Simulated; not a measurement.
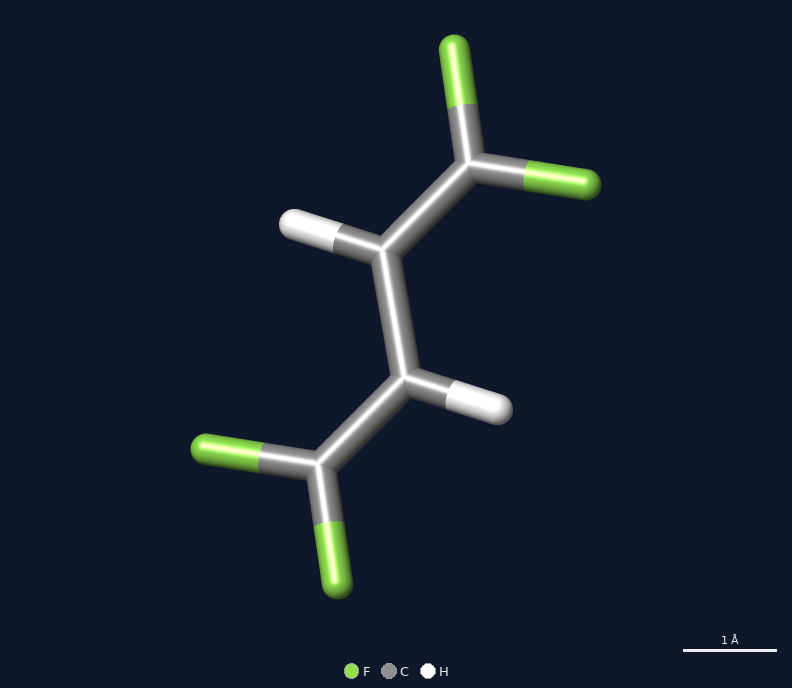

The picture shows the input geometry.

Input file:

```yaml
crystal:
  periodic: [false, false, false]
  atoms:
    - {symbol: F, position_ang: [-1.715516, 1.506870, 1.909841]}
    - {symbol: C, position_ang: [-0.657343, 0.890497, 1.439337]}
    - {symbol: F, position_ang: [0.313110, 0.910509, 2.325258]}
    - {symbol: C, position_ang: [-0.582903, 0.329964, 0.242112]}
    - {symbol: C, position_ang: [0.599491, -0.340115, -0.241541]}
    - {symbol: C, position_ang: [0.673961, -0.900717, -1.438731]}
    - {symbol: F, position_ang: [-0.296441, -0.920759, -2.324707]}
    - {symbol: F, position_ang: [1.732162, -1.517109, -1.909152]}
    - {symbol: H, position_ang: [-1.465062, 0.393146, -0.380097]}
    - {symbol: H, position_ang: [1.481642, -0.403286, 0.380680]}
basis:
  gaussian: {orbitals: "6-31G*"}
magnetization: {spin_polarized: true, initial_magnetization: 0}
hamiltonian: {xc: {name: revPBE}}
md: {timestep: 1 fs, n_steps: 50, ensemble: nvt_nose_hoover, temperature: 300, initial_velocities: maxwell_boltzmann, seed: 247}
```

Command:

```sh
dft run in.yaml --threads 4 --pin off --events-out ev --progress --plain --max-ram 11315MiB
```

Result (its end):

```
mean field -15041.17600046 eV, -552.7530227418 hartree, gradient 2.4e-5 eV, S^2 0.000000; 1 other end points of the search recorded, 0 dependent functions left out
the calculation of the forces begins
reference -15041.17602194 eV, -552.7530235309 hartree; 31, 31 occupied and 93, 93 virtual orbitals, 1244 factors
md step    50: t =    50.00 fs  T =   172.1 K  F+E_penalty+E_count = -15041.17600046 eV  E_kin = 0.177991 eV  conserved = -15041.01379142 eV  (38 SCF iters)
Total energy: -15041.17602194 eV, -552.7530235309 hartree
Atom 0 at    -1.694983     1.562498     2.014072 Å, force    -1.203929     0.574204     0.430187 eV/Å
Atom 1 at    -0.716145     0.880517     1.485776 Å, force     0.927906    -1.017793    -2.019964 eV/Å
Atom 2 at     0.384438     0.992875     2.248542 Å, force     0.052525    -0.247061     0.085631 eV/Å
Atom 3 at    -0.737182     0.226810     0.261183 Å, force     1.078207     0.871458     2.364253 eV/Å
Atom 4 at     0.491881    -0.445964    -0.155302 Å, force    -1.003086    -0.777433    -2.504798 eV/Å
Atom 5 at     0.684004    -0.937684    -1.436848 Å, force    -0.980280     0.548401     0.250351 eV/Å
Atom 6 at    -0.232122    -0.883976    -2.474485 Å, force     0.729835     0.247661     1.332781 eV/Å
Atom 7 at     1.795718    -1.510390    -1.899072 Å, force     0.136051    -0.122986     0.327474 eV/Å
Atom 8 at    -1.640434     0.314882    -0.309924 Å, force    -0.457750    -0.162151    -0.532600 eV/Å
Atom 9 at     1.217070    -0.695968     0.594281 Å, force     0.720521     0.085701     0.266686 eV/Å
Dipole moment:    -0.059354     0.003254     0.109358 e Å
```

Self-consistency was reached.

Run time: a run of the calculation behind this (10 atoms in its input) took 1.8 min of wall time on 4 threads of Arm Neoverse V2. The host was shared, so the time is rough. The program was a development build.
